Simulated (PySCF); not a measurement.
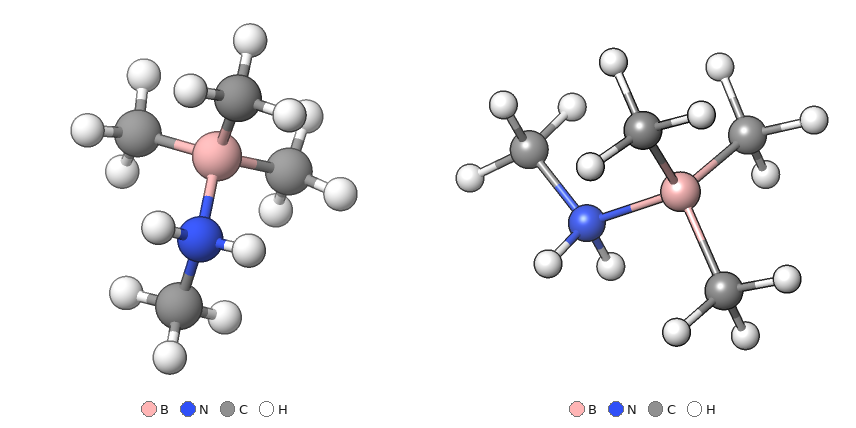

Both panels show the same species.

Question: Which formula does it have?

Answer: C4H14BN, 20 atoms: 4 carbon, 14 hydrogen, 1 boron and 1 nitrogen.

Question: Which point group does it belong to?

Answer: Cs.

Question: How many bonds of each kind are drawn?

Answer: 12 C–H, 3 C–B, 2 N–H, 1 B–N, 1 C–N. Sticks follow a distance rule.

The parts below concern this one geometry. Atoms keep their numbers from picture to picture. The geometry was computed by an optimisation with PBE0-D3(BJ)/def2-SVP. No frequency run is at hand to confirm it as a minimum.

### Shape

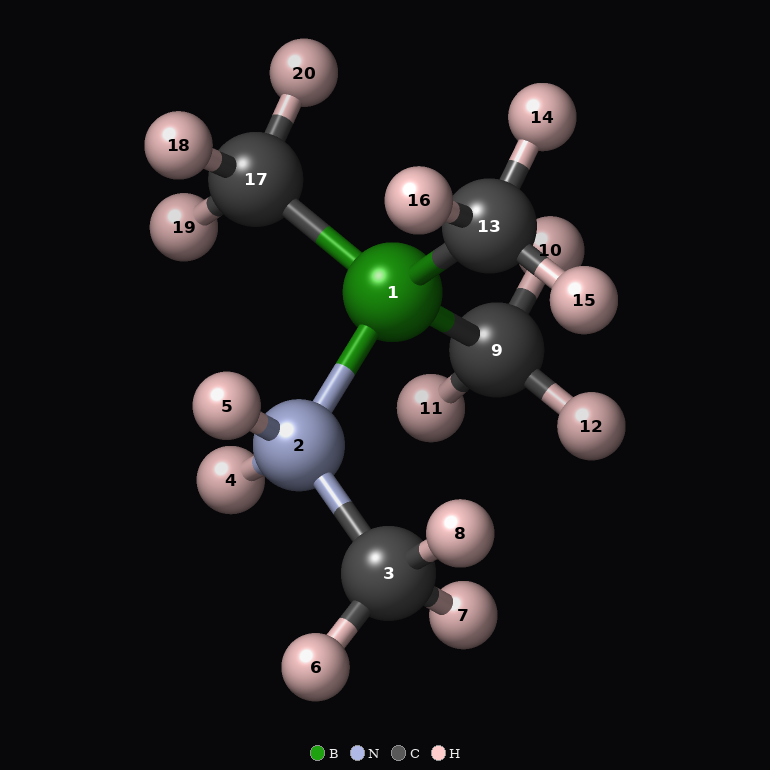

No frequency run is at hand to confirm it as a minimum.

Give the bond lengths. Leave out bonds to hydrogen.

```tsv
bond	length (Å)
B1–N2	1.673
B1–C9	1.622
B1–C13	1.622
B1–C17	1.625
N2–C3	1.464
```

### Electronic properties

No frequency run is at hand to confirm it as a minimum. Level of theory: KT2/pcSseg-1, gas phase (PySCF 2.14.0).

Question: Estimate the HOMO–LUMO gap.

Answer: 5.66 eV.

Question: What is the dipole moment?

Answer: 4.65 D.

Question: Estimate the HOMO energy (Kohn–Sham orbital).

Answer: −6.12 eV.

### NMR shielding

The questions are on isotropic NMR shieldings of the C atoms. No frequency run is at hand to confirm it as a minimum. Properties computed with GIAO KT2/pcSseg-1 NMR shielding, non-relativistic, gas phase (PySCF 2.14.0).

Question: Which C atom is the most shielded (lowest chemical shift)?

Answer: C9, C13 (177.1 to 177.2 ppm).

Question: Which C atom is the least shielded (highest chemical shift)?

Answer: C3 (155.4 ppm).

Question: How wide is the range of C shifts?

Answer: 21.8 ppm.

Give the isotropic NMR shieldings of the C atoms atom by atom.

| atom | σ (ppm) |
| --- | --- |
| C3 | 155.4 |
| C9 | 177.1 |
| C13 | 177.2 |
| C17 | 170.1 |

### Spin–spin coupling

No frequency run is at hand to confirm it as a minimum. Properties computed with B3LYP/pcJ-1 indirect spin-spin coupling, non-relativistic, gas phase (PySCF 2.14.0). Isotopes: 11B, 13C, 1H, 15N.

Give the spin–spin coupling constants of these pairs, with the number of bonds between them: B1/C9, B1/H5, N2/H8, N2/H7, B1/H6, N2/H19, N2/H18.

```
   pair  bonds apart  J (Hz)
 B1, C9            1    51.3
 B1, H5            2    −2.4
 N2, H8            2    −0.6
 N2, H7            2    −0.6
 B1, H6            3     3.5
N2, H19            3    −1.1
N2, H18            3    −1.1
```

### Polarisability

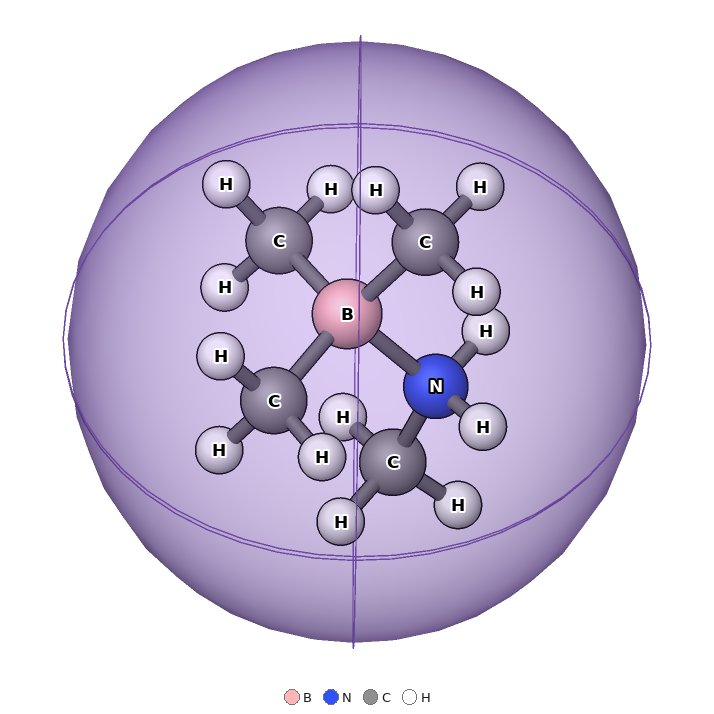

The ellipsoid shows the static dipole polarisability: its half-axes are proportional to the principal values. No frequency run is at hand to confirm it as a minimum. Level of theory: ωB97X-D/def2-SVPD (PySCF 2.14.0).

Question: How large and how anisotropic is the polarisability?

Answer: Principal values 75.6, 76.4, 81.5 bohr³; mean 77.8 bohr³ (11.53 Å³); anisotropy 5.6 bohr³, so the longest axis is 1.08 times the shortest.

Wall-clock times with 20 atoms in the input: KT2/pcSseg-1 NMR shielding, 45 s; TDDFT wB97X-D/def2-SVPD, 64 s; B3LYP/pcJ-1 indirect spin-spin coupling, 95 s; PBE0-D3(BJ)/def2-SVP geometry optimisation, 1.7 min. They ran on one thread of Intel Xeon Platinum 8259CL. This isn't a like-for-like benchmark. The hosts were shared, so the times are rough.
